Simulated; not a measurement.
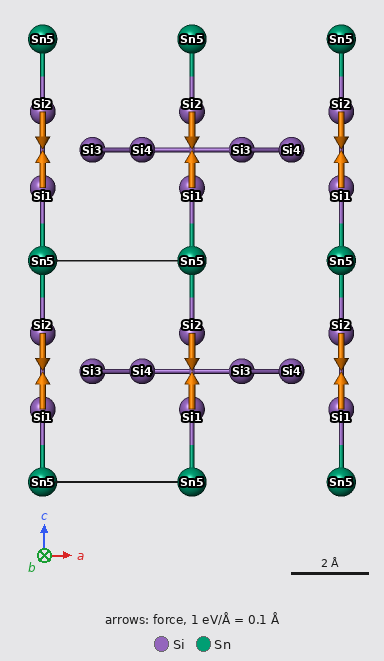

Starting geometry of a crystal of Si4Sn (a generated structure, set up in P6/mmm) (coarse preliminary run) with the computed forces as orange arrows. The picture is a ball-and-stick view of the cell of the calculation, repeated 2 × 1 × 2 with one cell outlined, seen along the b axis.

Theory: DFT PBE, scalar-relativistic, plane waves, PAW. Set-up: plane-wave cutoff 420 eV; k-point mesh 6 × 6 × 4; occupations gaussian; smearing width 0.1 eV; no spin polarisation; cell and atoms relaxed; force threshold 0.04 eV/Å; at most 70 steps.

**What follows when this structure is relaxed?**

It isn't relaxed: the largest force vector, on Si atoms, is 10.00 eV/Å. The atoms end up moving mostly along the starting forces (cosine between the two patterns 1.00). Over 13 accepted moves (17 points after the start) the energy falls by 1801 meV per atom. Largest force component: 10 eV/Å at the start, 0.03 eV/Å at the end. Pressure: 38.60 GPa at the start and −0.08 GPa at the end. The line search rejected the trial steps at points 9, 12 of the run, counted from 0. The SCF was repeated twice at an unchanged geometry on a basis and grid sized afresh for the cell, which shifted the energy by 38.3 meV per atom at most. The largest moves relative to the cell, 0.091 Å, are those of Si1 and Si2. Si2 goes along −c. Sn stays in place. Cell: a = b 4.505 → 4.023 Å (−10.7 %), c 5.788 → 8.304 Å (+43.5 %). Volume +14.4 %. Near-neighbour distances that change, for instance: Si1–Sn5 1.899 → 2.815 Å, Si1–Si2 1.990 → 2.674 Å, Si3–Si4 2.601 → 2.323 Å. The space group stays P6/mmm (No. 191). Cost: 72 s on 1 thread of Intel(R) Xeon(R) Processor @ 2.70GHz (shared host), peak memory 0.41 GiB.
